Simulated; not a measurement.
# The band structure of MoS₂

A single layer of MoS₂ with a hexagonal cell, 3.1 Å from its lowest to its highest nuclei; a = 3.185 Å in the plane. The bands below were computed with PBE (a plane-wave cutoff of 420 eV and 9 × 9 × 1 k-points). Dots are the computed points. Zero is the top of the valence band.

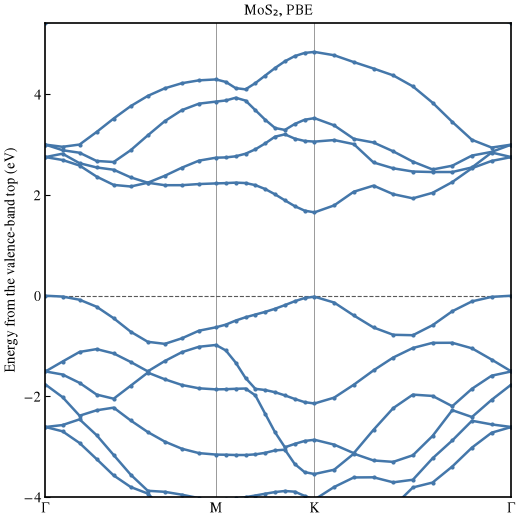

Along this path the valence-band top lies at Γ and the conduction-band bottom at K. That makes an indirect gap of 1.66 eV. Vertical transitions start at 1.68 eV, at K. Gaps from PBE tend to fall short of measured ones, often by a third or more. The run leaves out spin–orbit coupling, which splits some of these bands by up to a few tenths of an eV.

| point | highest filled (eV) | lowest empty (eV) | difference (eV) |
| --- | --- | --- | --- |
| Γ | 0.00 | 2.75 | 2.75 |
| M | −0.63 | 2.23 | 2.86 |
| K | −0.02 | 1.66 | 1.68 |

Run time: 7.4 s on 1 × NVIDIA H100 80GB HBM3 (shared by up to 6 runs) with 3 threads of AMD EPYC 7R13 (Zen 3), shared host (SCF and bands, PBE, MoS2, 3 atoms, k-mesh 9×9×1, cutoff 420 eV).
